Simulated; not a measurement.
# C4H12S2Zn2: what the fields show

The calculation's input:

```
crystal:
  periodic: [false, false, false]
  atoms:
    - {symbol: Zn, position_ang: [-0.330019, 0.657534, 0.649515]}
    - {symbol: C, position_ang: [-0.448003, 1.922041, -1.049986]}
    - {symbol: C, position_ang: [-0.641291, 1.080695, -2.304015]}
    - {symbol: C, position_ang: [-1.203606, -0.445755, 2.009551]}
    - {symbol: C, position_ang: [-0.230187, -1.257932, 2.855623]}
    - {symbol: H, position_ang: [0.902791, 1.450008, -0.433225]}
    - {symbol: S, position_ang: [2.182692, 0.788446, 0.265866]}
    - {symbol: Zn, position_ang: [2.355228, -0.842987, -1.119561]}
    - {symbol: S, position_ang: [2.543700, -2.458054, -2.551019]}
    - {symbol: H, position_ang: [0.177676, 2.796843, -1.257801]}
    - {symbol: H, position_ang: [-1.399810, 2.351938, -0.710652]}
    - {symbol: H, position_ang: [0.292028, 0.592726, -2.610098]}
    - {symbol: H, position_ang: [-1.378480, 0.286307, -2.156597]}
    - {symbol: H, position_ang: [-0.975524, 1.674699, -3.159860]}
    - {symbol: H, position_ang: [-1.805288, 0.215423, 2.641748]}
    - {symbol: H, position_ang: [-1.917847, -1.103132, 1.502515]}
    - {symbol: H, position_ang: [0.476239, -0.616674, 3.388075]}
    - {symbol: H, position_ang: [-0.751246, -1.862939, 3.606248]}
    - {symbol: H, position_ang: [0.368262, -1.942142, 2.247954]}
    - {symbol: H, position_ang: [1.782783, -3.286942, -1.814580]}
basis:
  gaussian: {orbitals: def2-TZVPP}
hamiltonian: {xc: pbe0, dispersion: d4}
output: {orbitals: {seedname: orbitals}}
```

Run with:

```sh
dft run in.yaml --threads 4 --pin off --events-out ev --progress --plain --max-ram 66560MiB --backend cuda --devices 0, --max-vram 37GiB
```

A transition-state structure; geometry: PBE0-D4/def2-TZVP.

Method: RKS PBE0-D4/def2-TZVPP.

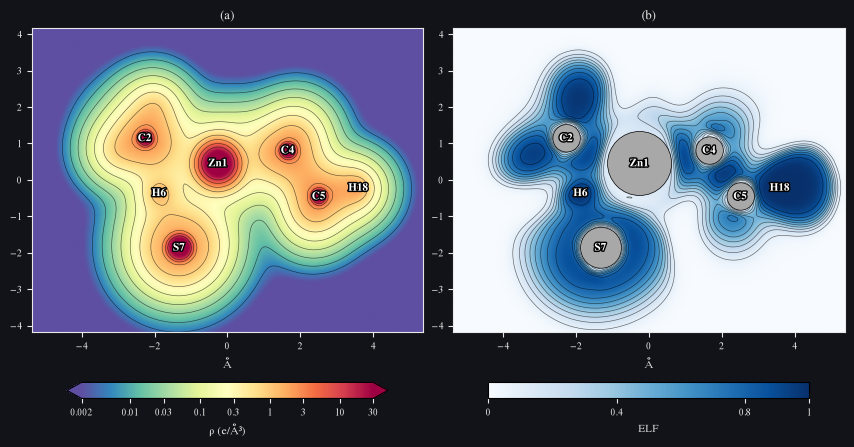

Figure 1. (a) total electron density; (b) ELF on the plane of atoms H6, Zn1 and S7. Grey discs cover the atomic cores in the ELF map.

### Describe what can be read from this map.

- The plane passes through Zn, C, H and S nuclei.
- C–C (1.52 Å): ρ is about 1.6 e/Å³ halfway; the ELF peaks at about 0.95 between the atoms (a shared electron pair).
- C–Zn (1.96 Å): ρ is about 0.76 e/Å³ halfway; the ELF peaks at about 0.90 in the valence shell of C, 0.7 Å from its nucleus, and is about 0.45 at the midpoint.
- C–H (1.10 Å): the density is about 2 e/Å³ at the midpoint; the ELF climbs to about 1 towards the hydrogen, as it does in any bond to H; a covalent bond by its length.
- C–Zn (2.12 Å): ρ at the midpoint is about 0.54 e/Å³; the ELF peaks at about 0.90 in the valence shell of C, 0.7 Å from its nucleus, and is about 0.40 at the midpoint.
- Zn–H (1.82 Å): ρ is about 0.51 e/Å³ halfway; the ELF climbs to about 0.95 towards the hydrogen.
- The ELF also peaks beside S7, away from the bonds: lone-pair regions.

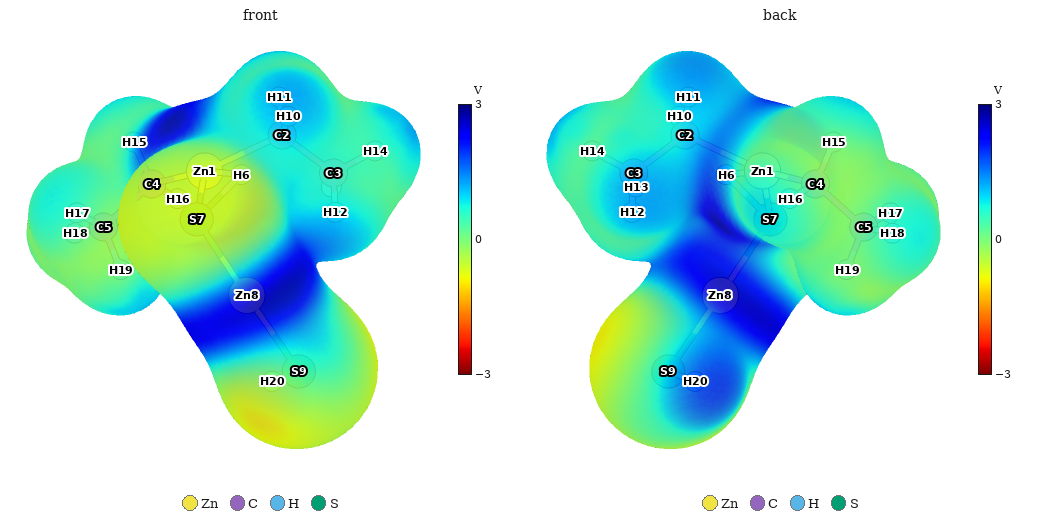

Figure 2. The electrostatic potential painted on the density surface at 0.004 e/bohr³, seen from the front and from behind; the colour scale runs from red (negative) to blue (positive).

### Describe the electrostatic potential map.

The most negative region (about −0.9 V) lies over S9, the most positive (about +2.7 V) over Zn1 and Zn8.

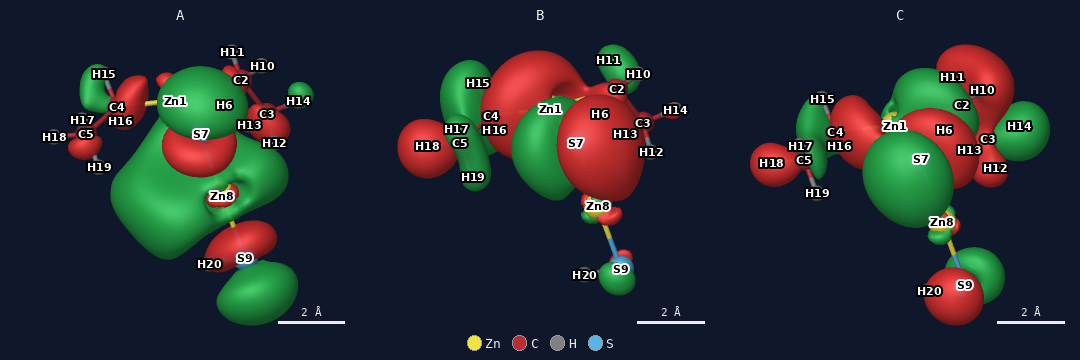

Figure 3. Three frontier orbitals at ±0.05 Å⁻³ᐟ² (green and red are the two phases), in no order.

### Order the three orbitals by energy and name them.

B is the HOMO−1 (−7.04 eV). By Hirshfeld shares it lies mainly on S7 (about 40 %), C4 (about 20 %) and Zn1 (about 15 %). C is the HOMO (−6.58 eV). By Hirshfeld shares it lies mainly on S7 (about 30 %), C2 (about 25 %) and Zn1 (about 10 %). A is the LUMO (−0.94 eV). Its weight (Hirshfeld) is mainly on Zn8 (about 35 %), S7 (about 15 %), S9 (about 15 %) and Zn1 (about 15 %).

### What is the HOMO–LUMO gap?

5.64 eV between the orbital energies.

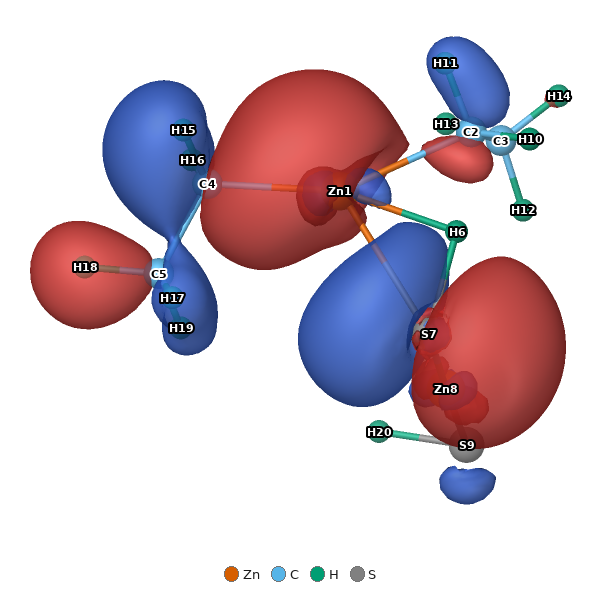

Figure 4. The HOMO−1 at ±0.06 Å⁻³ᐟ² (blue and red are the two phases), seen at a tilt.

### Where does this orbital lie, and at what energy?

Its weight (Hirshfeld) is mainly on S7 (about 40 %), C4 (about 20 %) and Zn1 (about 15 %). Its energy is −7.04 eV.

The PBE0-D4/def2-TZVPP run behind this (20 atoms in its input) took 5.5 s on one NVIDIA H100 GPU, with 4 threads of AMD EPYC 7R13. The host and GPU were shared with other jobs. The program was a development build.
